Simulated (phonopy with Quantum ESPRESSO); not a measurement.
# Atomic motion in the optical modes of MoS₂

Two layers of MoS₂, a = 3.114 Å in the plane. The arrows show how the atoms move in three of the vibrations at the zone centre; half a period later all arrows turn round. Modes computed with PBEsol+D3(BJ) in Quantum ESPRESSO and phonopy from the forces in 1 × 1 × 1 supercells with displaced atoms (9 × 9 × 1 k-points for the unit cell).

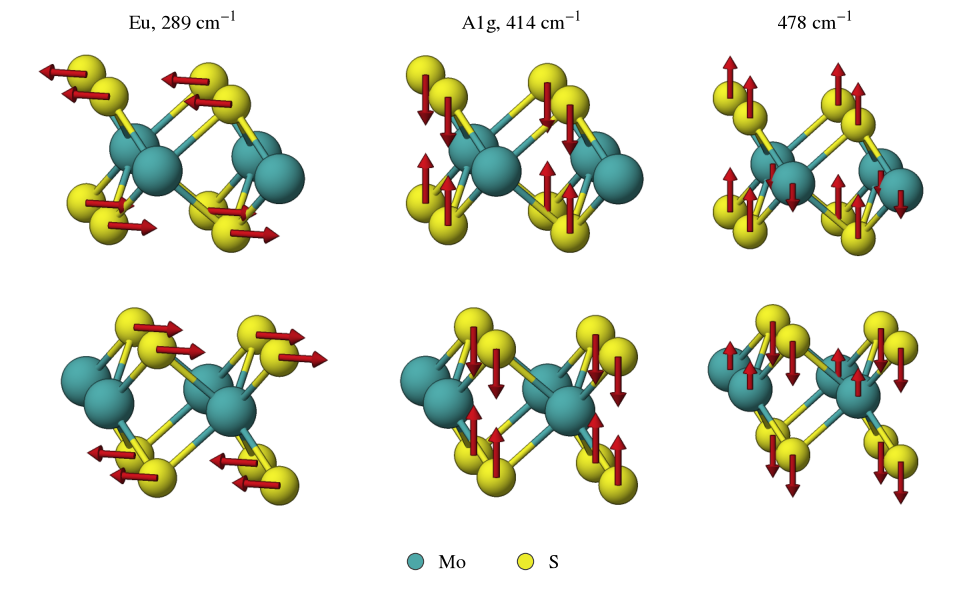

- The Eu mode at 289 cm⁻¹ is twofold, so the motion can also point elsewhere; in it only S atoms move.
- The A1g mode at 414 cm⁻¹: S has 100 % of the kinetic energy.
- The mode at 478 cm⁻¹: S has 61 % of the kinetic energy.

Measured cost: 7.1 min on 4 threads of Arm Neoverse V2, shared host (Quantum ESPRESSO, forces on displaced supercells, PBEsol+D3(BJ), MoS2, 6 atoms, k-mesh 9×9×1, supercell 1×1×1).

[This study's Quantum ESPRESSO runs used version 7.5.]
